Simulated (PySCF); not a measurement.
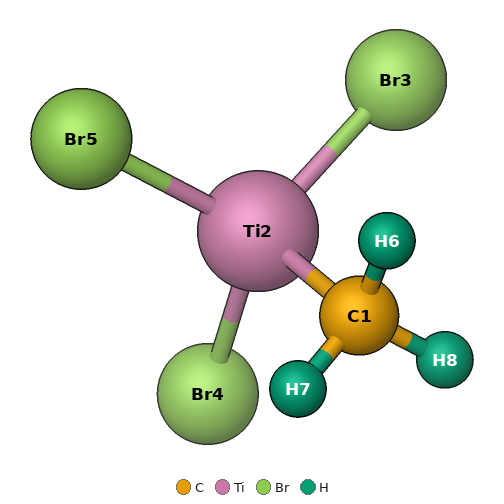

The species is neutral and a spin singlet. Computed geometry: PBE0-D3(BJ)/def2-SVP optimisation. No frequency run is at hand to confirm it as a minimum. Properties computed with B3LYP/pcJ-1 (pcSseg-1 on Br) (pcSseg-1 on Ti) indirect spin-spin coupling, non-relativistic, gas phase (PySCF 2.14.0). Isotopes: 13C, 1H.

Give the spin–spin coupling constants of these pairs, with the number of bonds between them: C1/H6, C1/H7, C1/H8, H6/H7, H6/H8, H7/H8.

```csv
pair,bonds apart,J (Hz)
"C1, H6",1,142.4
"C1, H7",1,142.3
"C1, H8",1,141.9
"H6, H7",2,−11.6
"H6, H8",2,−11.7
"H7, H8",2,−11.6
```

Cost: the PySCF run behind this (8 atoms in its input) took 99 s (wall time) on one thread (processor not recorded).
